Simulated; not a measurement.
# 71SiO₂–29BaO (mol %) glass: distribution of bond angles

A 71SiO₂–29BaO (mol %) glass at 3.31 g/cm³. 65 atoms were melted at 4000 K with the pair potential of Pedone and co-workers (2006) and cooled to 300 K at 100 K/ps. After that cell and atoms were relaxed with PBE, which took the density from 3.44 to 3.31 g/cm³.

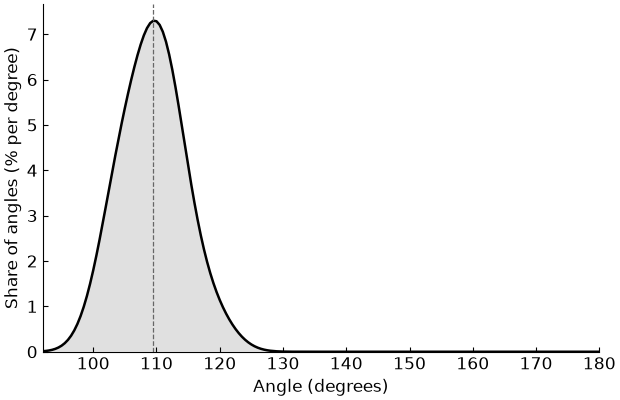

The O–Si–O angles average 109.4° with a standard deviation of 4.5°; every Si atom has four neighbours, and a regular tetrahedron has 109.5° (dashed). The curve is smoothed by 3°.

Values given without a source come from calculations.

Cost of the run (cell relaxation, PBE, Ba7Si17O41, 65 atoms, k-mesh 1×1×1, cutoff 420 eV): 2.3 min of wall time on 4 threads of Arm Neoverse V1, shared host.
